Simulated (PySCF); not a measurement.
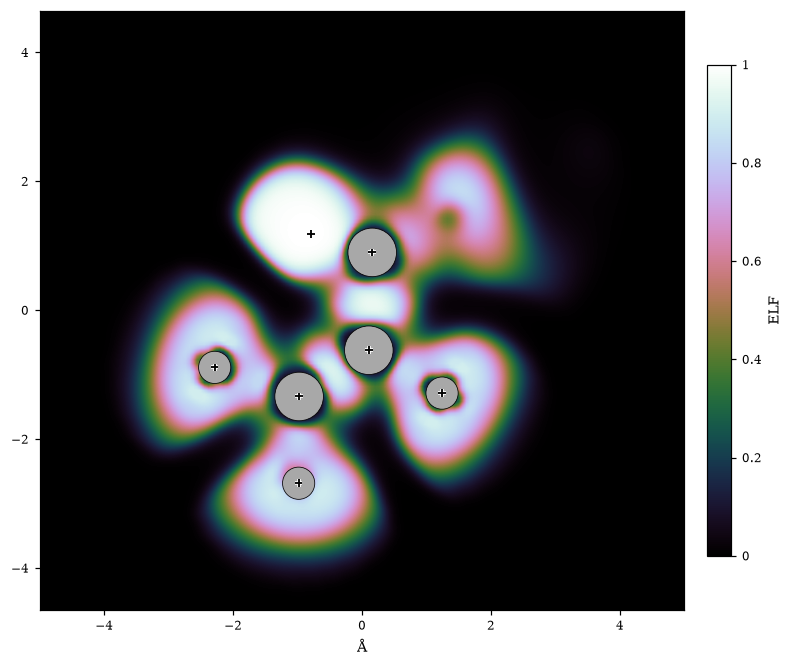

The ELF on a plane through atoms (crosses mark nuclei in the plane; grey discs cover the cores).

Method: PBE0/pcSseg-1, SCF density, gas phase, non-relativistic in PySCF.

Candidates:
A. C₆H₄F₄
B. C₇H₇OS (SMILES COc1cccc([S-])c1) (charge −1)
C. C₈H₂₄BN₄ (SMILES CN(C)[B-](N(C)C)(N(C)C)N(C)C) (charge −1)

Q: Which system is this?

A: Candidate A: C₆H₄F₄ on the plane of atoms C4, C6 and F8, which holds C, F and H. C–C (1.30 Å): the ELF peaks at about 0.90 between the atoms; a multiple bond. C–F (1.32 Å): the ELF peaks at about 0.85 between the atoms; a shared but strongly polarised pair.

Cost: 3 timed runs behind this (PBE0/pcSseg-1 NMR shielding) needed 36 s to 1.8 min of wall time each, on 1 to 2 threads of Intel Xeon Platinum 8581C or Intel Xeon at 2.8 GHz. Shared hosts.
